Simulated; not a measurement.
**F···C2H6S (charge −1): density, localisation and related maps**

Input

```
crystal:
  periodic: [false, false, false]
  atoms:
    - {symbol: F, position_ang: [0.558695, 1.190108, -1.838673]}
    - {symbol: C, position_ang: [0.736588, 0.336867, 1.335649]}
    - {symbol: S, position_ang: [-0.034168, -1.297485, 1.300029]}
    - {symbol: C, position_ang: [-1.089618, -1.108407, -0.154864]}
    - {symbol: H, position_ang: [0.801946, 0.699147, 0.284551]}
    - {symbol: H, position_ang: [1.730327, 0.226655, 1.776699]}
    - {symbol: H, position_ang: [0.152413, 1.032974, 1.944434]}
    - {symbol: H, position_ang: [-0.582941, -0.396951, -0.845841]}
    - {symbol: H, position_ang: [-1.200859, -2.093076, -0.615558]}
    - {symbol: H, position_ang: [-2.078223, -0.732306, 0.123799]}
basis:
  gaussian: {orbitals: "def2-TZVPPD.json"}
total_charge: -1
hamiltonian: {xc: pbe0, dispersion: d4}
output: {orbitals: {seedname: orbitals}}
```

Launched as:

```sh
dft run in.yaml --threads 4 --pin off --events-out ev --progress --plain --max-ram 9574MiB
```

Geometry: rigid move from PBE0-D4/def2-TZVPD.

The calculation used RKS PBE0-D4/def2-TZVPPD.

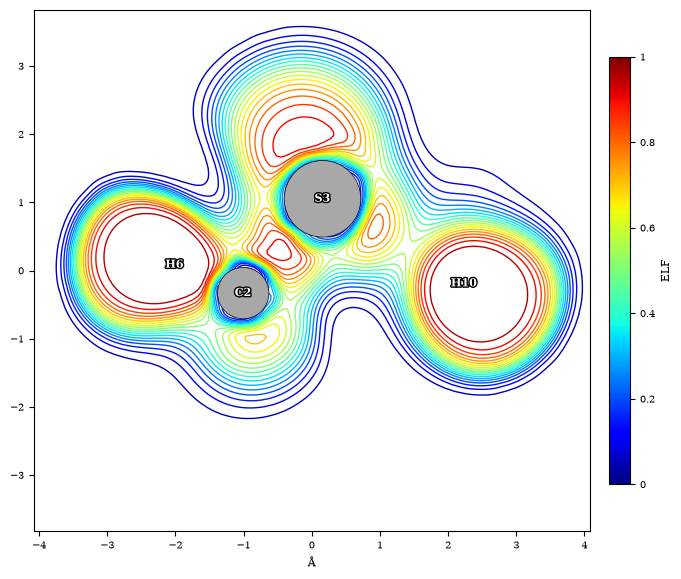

Figure 1. Electron localisation function on the plane of atoms S3, C2 and H6. Grey discs cover the atomic cores.

Question: Describe what can be read from this map.

Answer: Atoms in the plane: C, S and H. C–S (1.81 Å): the ELF peaks at about 0.90 between the atoms; a shared electron pair. C–H (1.09 Å): the ELF climbs to about 1 towards the hydrogen, as it does in any bond to H: an ordinary covalent bond to hydrogen. The ELF also peaks beside S3, away from the bonds: lone-pair regions.

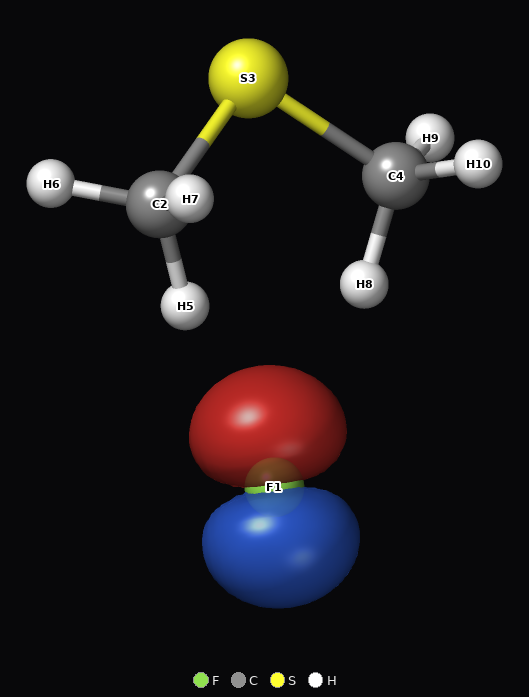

Figure 2. The HOMO−1 at ±0.2 Å⁻³ᐟ² (red and blue are the two phases), seen at an oblique angle.

Question: What is the character of this orbital?

Answer: Its weight (Hirshfeld) is mainly on F1 (about 90 %); largely a lone pair of F1. Its energy is −1.34 eV.

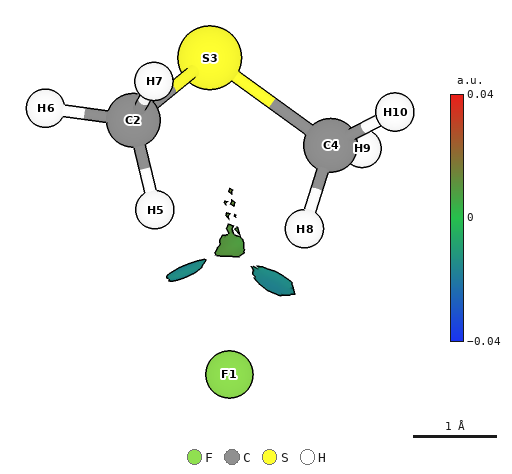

Figure 3. Non-covalent interaction (NCI) plot: the surface where the reduced density gradient is 0.4, for densities under 0.05 a.u., coloured by sign(λ₂)ρ; seen at a tilt.

Question: Which non-covalent interactions does the plot reveal?

Answer:
- Between H8 on one side and F1 on the other: a weakly attractive contact (blue-green)
- Between H5 on one side and F1 on the other: a weakly attractive contact (blue-green)
- Near H5, H8 and F1: mostly steric crowding (olive to red)

Time and hardware: the PBE0-D4/def2-TZVPPD run behind this (10 atoms in its input) took 2.9 s on 4 threads of Arm Neoverse V1. The host was shared with other jobs. The program was a development build.
